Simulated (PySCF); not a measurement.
# SiNH3 (SMILES [N][SiH3]) at FCI/STO-6G

Aim: the vertical triplet–singlet gap of SiNH3 at FCI/STO-6G, from 2 runs. Input form: a Python script.

The calculation is run with PySCF 2.14.0.

15 further runs of the same task are left out: 4 that didn't finish, 11 set aside as unsound or not needed.

**1. The molecule**

SiNH3 has 5 atoms, charge 0, and is taken as a triplet. As SMILES, `[N][SiH3]`. The shape is that of a GFN2-xTB optimisation.

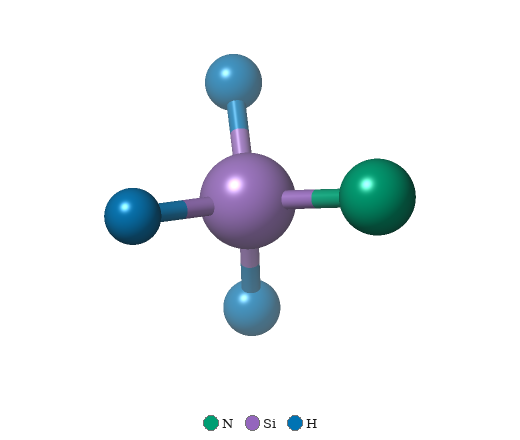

The structure, seen from a chosen angle (nitrogen teal, silicon purple, hydrogen blue).

**2. A single-point energy at FCI/STO-6G**

Input file input.py:

```python
# [N][SiH3]
from pyscf import gto, mcscf

mol = gto.M(
    atom='''
N       -1.536630       0.334330       0.479510
Si       0.010240      -0.002340      -0.003820
H        0.064950      -0.313200      -1.445390
H        0.555100      -1.162980       0.727210
H        0.906340       1.144190       0.242490
''',
    spin=2,
    max_memory=1860,
    basis='sto-6g',
    verbose=3,
)

mf = mol.ROHF()
mf.conv_tol = 1e-10
mf.kernel()
if not mf.converged:
    mf = mf.newton().run(mf.mo_coeff, mf.mo_occ)

cas = mcscf.CASCI(mf, mf.mo_coeff.shape[-1] - 6, (mol.nelec[0] - 6, mol.nelec[1] - 6))  # full CI above the frozen core
cas.fix_spin_(ss=2.0)
cas.kernel()
etot = cas.e_tot
print(f'total energy: {etot:.8f} hartree')
```

Run with:

```sh
OMP_NUM_THREADS=1 python input.py
```

The program printed:

```text
converged SCF energy = -343.855792841069
CASCI E = -343.934659442185  E(CI) = -29.3824102219861  S^2 = 2.0000000
total energy: -343.93465944 hartree
```

Wall time 1.6 s (1 thread of Intel Xeon Platinum 8559C (Emerald Rapids), shared host); peak memory 0.15 GiB.

**3. The singlet, same level**

Input file input.py:

```python
from pyscf import gto, mcscf
from pyscf import fci

mol = gto.M(
    atom='''
N       -1.536630       0.334330       0.479510
Si       0.010240      -0.002340      -0.003820
H        0.064950      -0.313200      -1.445390
H        0.555100      -1.162980       0.727210
H        0.906340       1.144190       0.242490
''',
    max_memory=1860,
    basis='sto-6g',
    verbose=4,
)

mf = mol.RHF()
mf.conv_tol = 1e-10
mf.kernel()
if not mf.converged:
    mf = mf.newton().run(mf.mo_coeff, mf.mo_occ)

cas = mcscf.CASCI(mf, mf.mo_coeff.shape[-1] - 6, (mol.nelec[0] - 6, mol.nelec[1] - 6))  # full CI above the frozen core
cas.fcisolver = fci.direct_spin0.FCI(mol)  # even spin states alone
cas.kernel()
print('<S^2> = %.4f' % cas.fcisolver.spin_square(cas.ci, cas.ncas, cas.nelecas)[0])
e_tot = cas.e_tot
print('E = %.10f Eh' % e_tot)
```

Run with:

```sh
OMP_NUM_THREADS=1 python input.py
```

The program printed:

```text
PySCF version 2.14.0

[INPUT] num. atoms = 5
[INPUT] num. electrons = 24
[INPUT] charge = 0
[INPUT] spin (= nelec alpha-beta = 2S) = 0
[INPUT] symmetry False subgroup None
[INPUT] Mole.unit = angstrom
[INPUT] Symbol           X                Y                Z      unit          X                Y                Z       unit  Magmom
[INPUT]  1 N     -1.536630000000   0.334330000000   0.479510000000 AA   -2.903809854790   0.631792135226   0.906142573990 Bohr   0.0
[INPUT]  2 Si     0.010240000000  -0.002340000000  -0.003820000000 AA    0.019350795516  -0.004421959131  -0.007218753796 Bohr   0.0
[INPUT]  3 H      0.064950000000  -0.313200000000  -1.445390000000 AA    0.122737711791  -0.591862222214  -2.731391243185 Bohr   0.0
[INPUT]  4 H      0.555100000000  -1.162980000000   0.727210000000 AA    1.048986971746  -2.197713688347   1.374227735045 Bohr   0.0
[INPUT]  5 H      0.906340000000   1.144190000000   0.242490000000 AA    1.712734375738   2.162205734466   0.458239687946 Bohr   0.0

nuclear repulsion = 51.355040869041
number of shells = 11
number of NR pGTOs = 102
number of NR cGTOs = 17
basis = sto-6g
ecp = {}

******** <class 'pyscf.scf.hf.RHF'> ********
method = RHF
initial guess = minao
damping factor = 0
level_shift factor = 0
DIIS = <class 'pyscf.scf.diis.CDIIS'>
diis_start_cycle = 1
diis_space = 8
diis_damp = 0
SCF conv_tol = 1e-10
SCF conv_tol_grad = None
SCF max_cycles = 50
direct_scf = True
direct_scf_tol = 1e-13
Set gradient conv threshold to 1e-05
Initial guess from minao.
init E= -343.363782260781

WARN: HOMO -0.1781650049459 == LUMO -0.178089599943684

cycle= 1 E= -343.682881196152  delta_E= -0.319  |g|= 0.289  |ddm|= 2.65
  HOMO = -0.232946718121873  LUMO = 0.22115657248458  gap/eV = 12.35678
cycle= 2 E= -343.734901696325  delta_E= -0.052  |g|= 0.0927  |ddm|= 0.515
  HOMO = -0.314812536169065  LUMO = 0.172489455545006  gap/eV = 13.26016
cycle= 3 E= -343.74006145887  delta_E= -0.00516  |g|= 0.027  |ddm|= 0.185
  HOMO = -0.311765121352847  LUMO = 0.191528969855621  gap/eV = 13.69533
cycle= 4 E= -343.740778529481  delta_E= -0.000717  |g|= 0.00321  |ddm|= 0.0779
  HOMO = -0.309736899875914  LUMO = 0.1921825580705  gap/eV = 13.65792
cycle= 5 E= -343.740786303337  delta_E= -7.77e-06  |g|= 0.000576  |ddm|= 0.00693
  HOMO = -0.309847320274765  LUMO = 0.192093090778722  gap/eV = 13.65849
cycle= 6 E= -343.740786590927  delta_E= -2.88e-07  |g|= 0.000134  |ddm|= 0.0018
  HOMO = -0.30986840838287  LUMO = 0.192128036516692  gap/eV = 13.66002
cycle= 7 E= -343.740786602132  delta_E= -1.12e-08  |g|= 2.18e-05  |ddm|= 0.000365
  HOMO = -0.309857498660355  LUMO = 0.192128616842684  gap/eV = 13.65974
cycle= 8 E= -343.740786602522  delta_E= -3.9e-10  |g|= 3.32e-06  |ddm|= 8.07e-05
  HOMO = -0.309858410644486  LUMO = 0.192128235638694  gap/eV = 13.65975
cycle= 9 E= -343.740786602537  delta_E= -1.5e-11  |g|= 1.73e-06  |ddm|= 1.32e-05
  HOMO = -0.30985835818228  LUMO = 0.192128248407625  gap/eV = 13.65975
Extra cycle  E= -343.740786602542  delta_E= -4.77e-12  |g|= 1.61e-06  |ddm|= 4.61e-06
converged SCF energy = -343.740786602542

******** <class 'pyscf.mcscf.casci.CASCI'> ********
CAS (6e+6e, 11o), ncore = 6, nvir = 0
natorb = False
canonicalization = True
sorting_mo_energy = False
******** <class 'pyscf.fci.direct_spin0.FCISolver'> ********
max. cycles = 100
conv_tol = 1e-10
davidson only = False
linear dependence = 1e-14
level shift = 0.001
max iter space = 12
nroots = 1
pspace_size = 400
spin = None
Density matrix diagonal elements [1.99367973 1.98271927 1.89311313 1.96586418 1.97866811 1.07480756
 0.98314624 0.03474368 0.02691625 0.04425318 0.02208867]
CASCI converged
CASCI E = -343.854567721075  E(CI) = -29.3023315584090  S^2 = 0.0000000
<S^2> = 0.0000
E = -343.8545677211 Eh
```

Run time: 1.8 s. Hardware: 1 thread of Intel Xeon Platinum 8559C (Emerald Rapids), shared host; peak memory 0.16 GiB.

**4. Summary of results**

At FCI/STO-6G, 6 core orbitals frozen:

| quantity | value |
| --- | --- |
| triplet: total energy | -343.93466 Eh |
| triplet: dipole moment (Hartree–Fock density) | 1.29 D |
| triplet: correlation energy (6 core orbitals frozen) | -78.9 mEh |
| singlet: total energy | -343.85457 Eh |
| singlet: dipole moment (Hartree–Fock density) | 1.29 D |
| singlet: HOMO energy (Hartree–Fock orbitals) | -8.43 eV |
| singlet: LUMO energy (Hartree–Fock orbitals) | 5.23 eV |
| singlet: HOMO–LUMO gap (Hartree–Fock orbitals) | 13.66 eV |
| singlet: correlation energy (6 core orbitals frozen) | -113.8 mEh |
| vertical energy of the singlet above the triplet | 2.179 eV |

In words: At this shape the singlet lies 2.18 eV (210 kJ/mol) above the triplet. In a minimal basis such a difference can be off by several eV, whatever the method. Mulliken charges (singlet) of the mean-field density run from -0.31 on N1 to +0.78 on Si2.
